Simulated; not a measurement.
C4H12AlN

Input

```
crystal:
  periodic: [false, false, false]
  atoms:
    - {symbol: Al, position_ang: [0.435304, 0.755126, -0.014674]}
    - {symbol: C, position_ang: [2.343486, 0.694125, -0.507274]}
    - {symbol: H, position_ang: [2.504037, 0.202394, -1.490790]}
    - {symbol: H, position_ang: [2.943497, 0.122188, 0.233294]}
    - {symbol: H, position_ang: [2.784533, 1.710582, -0.570364]}
    - {symbol: C, position_ang: [-0.563544, 2.393255, 0.439287]}
    - {symbol: H, position_ang: [0.106874, 3.274264, 0.517557]}
    - {symbol: H, position_ang: [-1.103824, 2.300805, 1.405752]}
    - {symbol: H, position_ang: [-1.329768, 2.633776, -0.329411]}
    - {symbol: N, position_ang: [-0.468198, -0.811873, 0.019472]}
    - {symbol: C, position_ang: [0.137838, -2.096072, -0.273403]}
    - {symbol: C, position_ang: [-1.877595, -0.921805, 0.341477]}
    - {symbol: H, position_ang: [0.062642, -2.803740, 0.589592]}
    - {symbol: H, position_ang: [1.214151, -1.982201, -0.516412]}
    - {symbol: H, position_ang: [-0.350046, -2.604818, -1.141906]}
    - {symbol: H, position_ang: [-2.314672, 0.073790, 0.561030]}
    - {symbol: H, position_ang: [-2.467539, -1.368373, -0.497409]}
    - {symbol: H, position_ang: [-2.057205, -1.571422, 1.234173]}
basis:
  gaussian: {orbitals: def2-TZVP, initial_orbitals: start.molden}
hamiltonian: {xc: pbe0, dispersion: d4}
scf: {omitted_lower_state_checks: [starts]}
output: {orbitals: {seedname: orbitals}}
```

Command:

```sh
dft run in.yaml --threads 2 --pin off --events-out ev --progress --plain --max-ram 32768MiB --backend cpu
```

Geometry: PBE-D4/def2-SVP.

Method: RKS PBE0-D4/def2-TZVP.

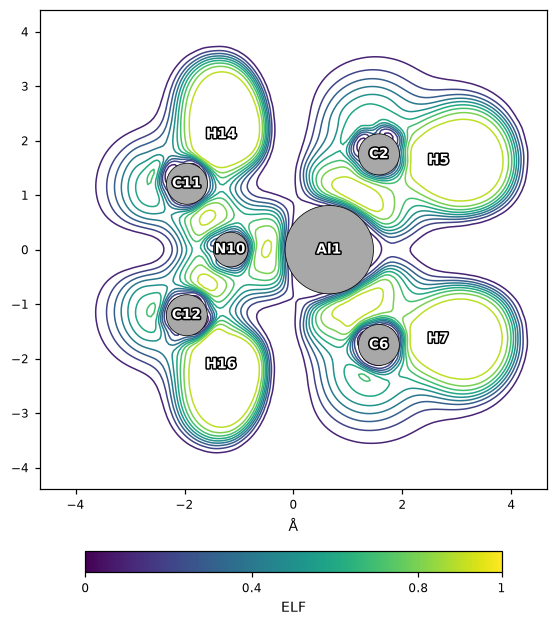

Figure 1. Electron localisation function on the plane of atoms N10, C11 and H14. Grey discs cover the atomic cores.

Read the bonding off the picture.

Answer. Atoms in the plane: Al, C, H and N.
C–N (1.45 Å): the ELF peaks at about 0.90 between the atoms, as expected for a covalent bond.
Al–N (1.81 Å): the ELF peaks at about 0.90 between the atoms (a shared but strongly polarised pair).
C–Al (1.97 Å): the ELF peaks at about 0.95 between the atoms (a polar covalent bond).
C–H (1.11 Å): the ELF climbs to about 1 towards the hydrogen, as it does in any bond to H; an ordinary covalent bond to hydrogen.

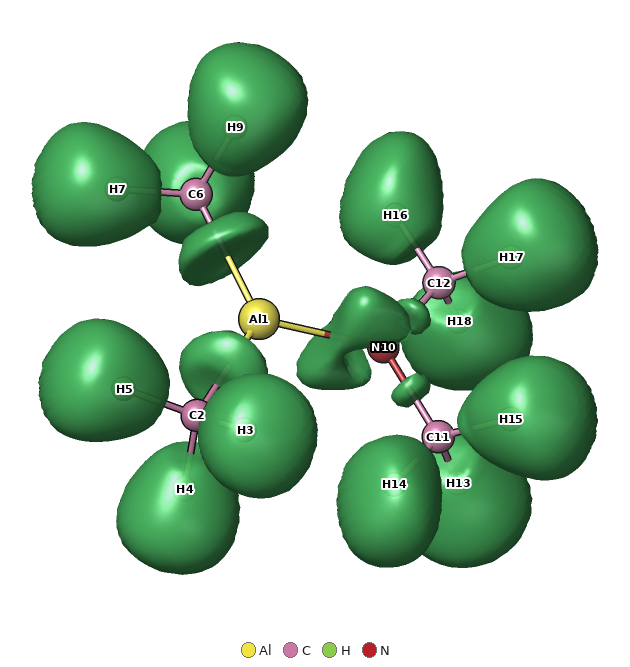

Figure 2. Isosurface of the electron localisation function at 0.85 (green), seen at a tilt. Core shells and regions of very low density are left out.

What do the ELF domains correspond to?

Answer. At this value the surface marks out two regions between bonded Al–C atoms (shared pairs), two regions between bonded C–N atoms (shared pairs), twelve regions around hydrogen nuclei and one lobe of the valence shell of N pointing towards Al.

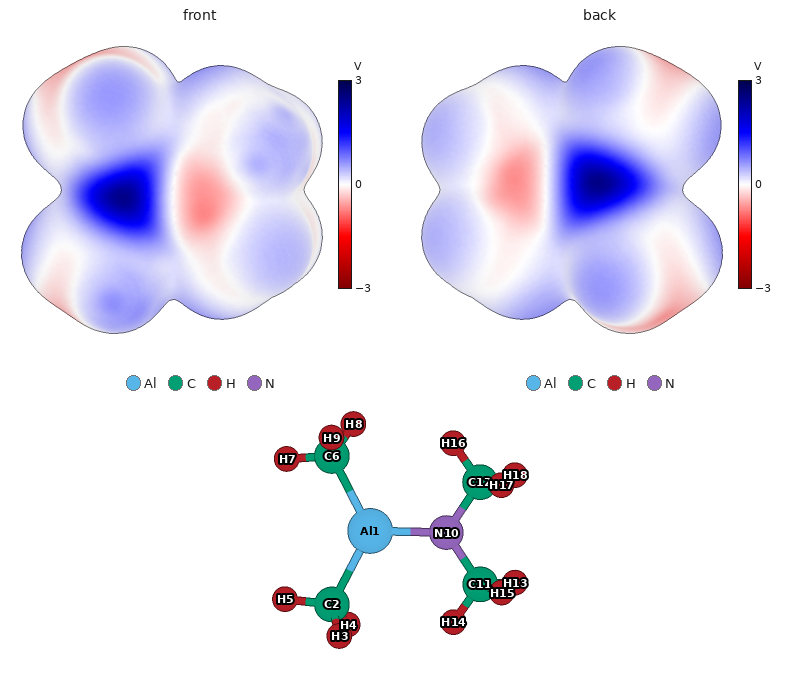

Figure 3. The electrostatic potential painted on the density surface at 0.002 e/bohr³, seen from the front and from behind; red is negative and blue positive. The bare structure is drawn below in the same view.

Where is the surface potential most negative and most positive?

Answer. The most negative region (about −0.6 V) lies over N10, the most positive (about +2.3 V) over Al1.

Time and hardware: the PBE0-D4/def2-TZVP single point behind this (18 atoms in its input) needed 6 s of wall time on 2 threads of AMD EPYC 7R13. The host was shared, and the program was a development build.
